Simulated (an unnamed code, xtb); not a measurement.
**Ligand exchange: CH2BrF + SiH3(SiH3) → CH3F + SiH2(SiH3)Br**

Gas-phase species: CH2BrF `FCBr`, singlet; SiH3(SiH3) (disilane), singlet; CH3F (fluoromethane) `CF`, singlet; SiH2(SiH3)Br, singlet. The partners trade Br for H: C–Br and Si–H bonds give way to C–H and Si–Br.

Shapes, held fixed at every level: PBE0-D4/def2-TZVP. Programs: unnamed code, xtb 6.7.1. The zero-point and thermal change to 298 K, harmonic and unscaled (PBE0-D4/def2-TZVP), is +8.5 kJ/mol.

```tsv
level	kind	ΔH(298 K) (kJ/mol)	less CCSD(T)/def2-TZVPP
GFN0-xTB	semi-empirical	-48.5	+81.4
HF/def2-TZVPP	Hartree–Fock	-143.4	-13.5
PBE-D4/def2-TZVPP	GGA	-123.0	+6.9
PBE0-D4/def2-TZVPP	global hybrid	-131.8	-1.9
r2SCAN0-D4/def2-TZVPP	global hybrid	-136.0	-6.1
MP2/def2-SVP	perturbation theory	-135.5	-5.6
CCSD(T)/def2-SVP	coupled cluster or CI	-129.1	+0.8
CCSD(T)/def2-TZVPP	coupled cluster or CI	-129.9	0.0
```

The highest level, CCSD(T)/def2-TZVPP, gives ΔH(298 K) = -129.9 kJ/mol; the levels span -143.4 to -48.5. GFN0-xTB strays far from the other rows. The column of differences is taken from that level and isn't an error. No measured value is set beside it here. Relativity is left out for Br. Outer-core shells of Br are correlated, in sets that cover them unevenly.

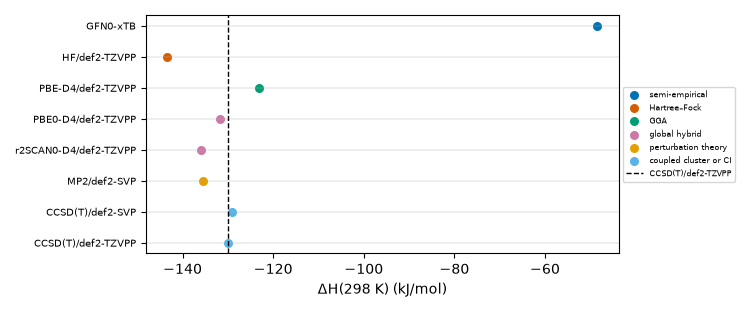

The values of the table, level by level.
